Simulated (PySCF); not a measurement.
# Single-point calculation, with input and output: CH₃BOSi

System: CH₃BOSi.
Method: RHF-CCSD(T), frozen core/def2-TZVPP, density fitting (PySCF 2.14.0).

The geometry is a minimum found at another level. The geometry comes from this level: PBE0-D4/def2-TZVP.

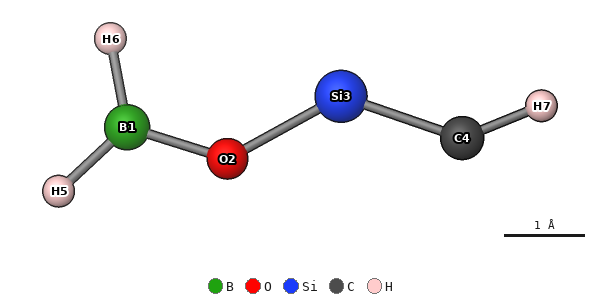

*The input geometry (ball-and-stick view, seen at a tilt; atoms are numbered from 1 in the order of the input).*

Key numbers

| quantity | value |
| --- | --- |
| outcome | converged |
| total energy | −11666.2743 eV |
| mean-field energy | −11648.1861 eV |
| CCSD correlation | −17.1652 eV |
| (T) correction | −0.9231 eV |
| T1 diagnostic | 0.040 |
| hardware | 2 threads of Arm Neoverse V1, 23 GiB of memory available, shared host |
| wall time | 8.1 min (CPU time 15 min) |
| peak memory | 1.6 GiB |

The input
```python
import json, numpy as np
from pyscf import gto, scf, dft, mp, cc
EV, BOHR = 27.211386245988, 0.529177210903
mol = gto.M(atom="""
B -1.143282 1.197802 0.638919
O -0.649836 0.172107 -0.102907
Si 0.823569 -0.549934 -0.132674
C 1.389268 -1.794493 -1.063197
H -2.277927 1.515397 0.440628
H -0.446681 1.742252 1.450525
H 2.312190 -2.347834 -1.177535
""", basis="def2-tzvpp", charge=0, spin=0, max_memory=4335, verbose=0)
def mean_field(mol, dm=None):
    mf = scf.RHF(mol).density_fit()
    mf.conv_tol = 1e-9
    mf.kernel(dm0=dm)
    if not mf.converged: mf = mf.newton().run(mf.mo_coeff, mf.mo_occ)
    assert mf.converged
    return mf
def d4(mol):
    return 0.0, np.zeros((7, 3))
def energy_and_gradient(mol, dm=None):
    mf = mean_field(mol, dm); e, g = d4(mol)
    return mf, (mf.e_tot + e) * EV, (mf.nuc_grad_method().kernel()[:7] + g) * EV / BOHR
out = {}
mf = mean_field(mol); frozen = 8
print(f"Hartree-Fock energy {mf.e_tot * EV:.6f} eV")
m2 = mp.MP2(mf, frozen=frozen or None).run()
out.update(reference=mf.e_tot * EV, same_spin=m2.e_corr_ss * EV, opposite_spin=m2.e_corr_os * EV, energy=m2.e_tot * EV, converged=True, frozen=frozen)
print(f"MP2 correlation {m2.e_corr * EV:.6f} eV")
c = cc.CCSD(mf, frozen=frozen or None); c.conv_tol = 1e-7; c.max_cycle = 80; eris = c.ao2mo(); c.kernel(eris=eris); t = c.ccsd_t(eris=eris)
t1 = c.t1 if isinstance(c.t1, tuple) else (c.t1, c.t1); t2 = c.t2 if isinstance(c.t2, tuple) else (c.t2,)
T1 = np.sqrt(sum((a**2).sum() for a in t1) / 2 / (mol.nelectron - 2 * frozen))
print(f"CCSD correlation {c.e_corr * EV:.6f} eV, (T) {t * EV:.6f} eV, T1 diagnostic {T1:.4f}")
out.update(ccsd=c.e_corr * EV, triples=t * EV, t1=T1, largest_double=max(abs(a).max() for a in t2 if a.size), energy=(c.e_tot + t) * EV, converged=bool(c.converged))
out['triplet_stable'] = bool(mf.stability(internal=False, external=True, return_status=True)[3])
out['s2'] = mf.spin_square()[0]; out['nelec'] = mol.nelec
print(f"Total energy {out['energy']:.6f} eV, <S^2> {out['s2']:.4f}")
json.dump(out, open("out.json", "w"), default=float)
```

Run as:
```bash
OMP_NUM_THREADS=2 python run.py
```

Log
```
Hartree-Fock energy -11648.186070 eV
MP2 correlation -16.172483 eV
CCSD correlation -17.165156 eV, (T) -0.923063 eV, T1 diagnostic 0.0400
Total energy -11666.274290 eV, <S^2> 0.0000
```
